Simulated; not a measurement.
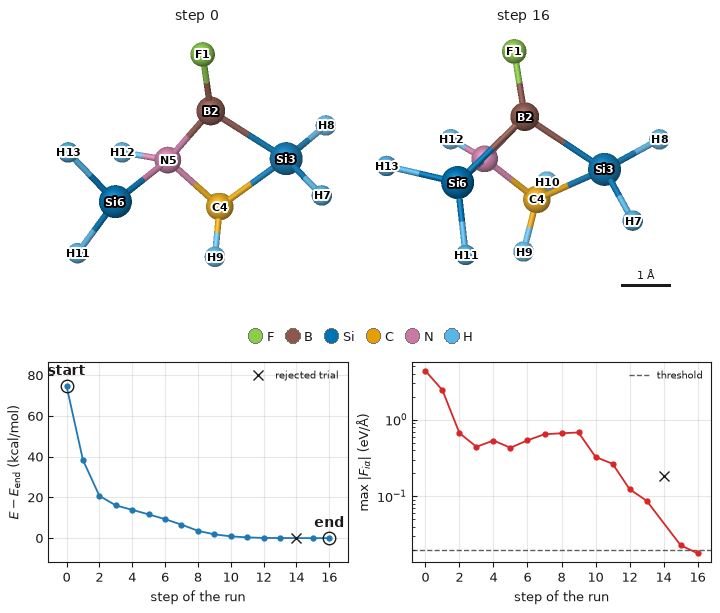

First and last geometry of a relaxation of CH₇BFNSi₂, with the history of the run. The picture is a ball-and-stick view, seen from a free direction.

The run was meant to prepare an end point of a later path (hydrogen shift) calculation, from a guessed geometry; whether the relaxed structure still is that end point isn't judged here.

Level of theory: RKS PBE0-D4/def2-SVP. Set-up: no spin polarisation; force threshold 0.02 eV/Å; at most 50 steps.

Q: Read the history and describe the run.

A: It converged. The energy falls by 74.7 kcal/mol in 15 accepted moves (16 points after the start). The largest force component goes from 4.3 to 0.018 eV/Å. The line search rejected the trial step at point 14 of the run, counted from 0. The atom that moves furthest after the best rigid fit is H11 (1.71 Å). By element the largest moves are H 1.71 Å, Si 0.61 Å, F 0.59 Å, C 0.37 Å, B 0.33 Å, N 0.27 Å. Some distances before and after: B2–Si6 2.732 → 2.016 Å, Si6–H12 1.923 → 2.531 Å, Si3–Si6 3.764 → 3.228 Å, Si3–C4 1.795 → 1.940 Å. Bond angles that change, for instance: B2–N5–Si6 108.5° → 69.2°, Si6–N5–H12 79.1° → 118.0°, F1–B2–N5 138.2° → 118.8°. Among other motions, torsion angles change about N5–Si6 by about 50°. Cost: 45 s on 2 threads of Intel(R) Xeon(R) 6975P-C (Granite Rapids) (shared host), peak memory 0.33 GiB.

```json
{"step": "0", "E − E(0), kcal/mol": "0.00", "largest force component, eV/Å": "4.3323", "note": ""}
{"step": "1", "E − E(0), kcal/mol": "-36.38", "largest force component, eV/Å": "2.4305", "note": ""}
{"step": "2", "E − E(0), kcal/mol": "-53.94", "largest force component, eV/Å": "0.6688", "note": ""}
{"step": "3", "E − E(0), kcal/mol": "-58.65", "largest force component, eV/Å": "0.4432", "note": ""}
{"step": "4", "E − E(0), kcal/mol": "-60.82", "largest force component, eV/Å": "0.5346", "note": ""}
{"step": "5", "E − E(0), kcal/mol": "-63.05", "largest force component, eV/Å": "0.4307", "note": ""}
{"step": "6", "E − E(0), kcal/mol": "-65.39", "largest force component, eV/Å": "0.5378", "note": ""}
{"step": "7", "E − E(0), kcal/mol": "-68.09", "largest force component, eV/Å": "0.6467", "note": ""}
{"step": "8", "E − E(0), kcal/mol": "-71.10", "largest force component, eV/Å": "0.6649", "note": ""}
{"step": "9", "E − E(0), kcal/mol": "-72.87", "largest force component, eV/Å": "0.6813", "note": ""}
{"step": "10", "E − E(0), kcal/mol": "-73.84", "largest force component, eV/Å": "0.3267", "note": ""}
{"step": "11", "E − E(0), kcal/mol": "-74.35", "largest force component, eV/Å": "0.2660", "note": ""}
{"step": "12", "E − E(0), kcal/mol": "-74.61", "largest force component, eV/Å": "0.1242", "note": ""}
{"step": "13", "E − E(0), kcal/mol": "-74.68", "largest force component, eV/Å": "0.0878", "note": ""}
{"step": "14", "E − E(0), kcal/mol": "-74.63", "largest force component, eV/Å": "0.1867", "note": "rejected"}
{"step": "15", "E − E(0), kcal/mol": "-74.72", "largest force component, eV/Å": "0.0231", "note": ""}
{"step": "16", "E − E(0), kcal/mol": "-74.72", "largest force component, eV/Å": "0.0181", "note": ""}
```
